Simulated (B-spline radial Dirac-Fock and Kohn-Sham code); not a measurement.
The bohrium atom. The calculation used Dirac partial waves in the static Dirac–Fock field, no polarisation or annihilation (a radial B-spline solver).

Predict the main features of the following plot. Integrated elastic and transport cross sections for positrons against energy.

The elastic and first transport cross sections are 14.0 and 1.78 bohr² at 521 eV, 4.40 and 0.153 bohr² at 7.60 keV and 0.894 and 0.00303 bohr² at 147 keV. Their ratio rises overall from 7.9 to 300 as the scattering turns forward.

Here it is:

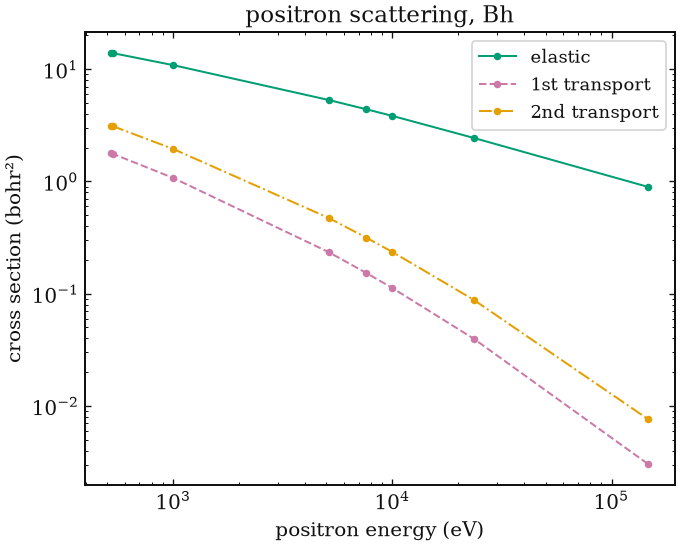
